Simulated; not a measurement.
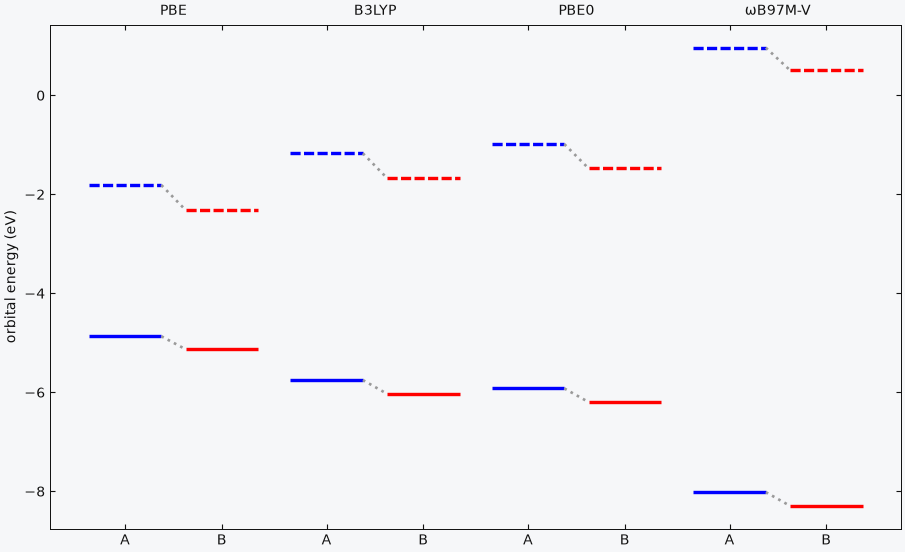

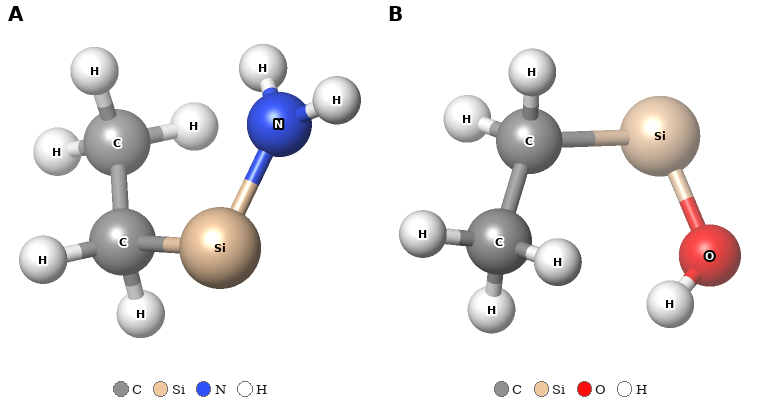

One change: A, C₂H₇NSi (SMILES CC[Si]N), becomes B, C₂H₆OSi (SMILES CC[Si]O). NH₂ on Si is replaced by OH. HOMO (solid) and LUMO (dashed) computed in def2-TZVPP at PBE0-D4/def2-TZVP geometries, both minima by their frequencies, gas phase. Empty levels above zero depend strongly on the basis.

What does the change do to HOMO and LUMO?

Answer. PBE: the HOMO falls by 0.26 eV, the LUMO falls by 0.50 eV, and the separation goes from 3.06 to 2.81 eV. B3LYP: the HOMO falls by 0.28 eV, the LUMO falls by 0.50 eV, and the separation goes from 4.58 to 4.36 eV. PBE0: the HOMO falls by 0.27 eV, the LUMO falls by 0.49 eV, and the separation goes from 4.94 to 4.72 eV. ωB97M-V: the HOMO falls by 0.28 eV, the LUMO falls by 0.45 eV, and the separation goes from 8.98 to 8.80 eV.

Do the functionals agree on the effect?

Answer. They agree on the direction for both levels; the HOMO shift lies between −0.28 and −0.26 eV and the LUMO shift between −0.50 and −0.45 eV, while the separations themselves differ by up to 6.0 eV between functionals.

Known limits of this run: one conformer of each flexible molecule.
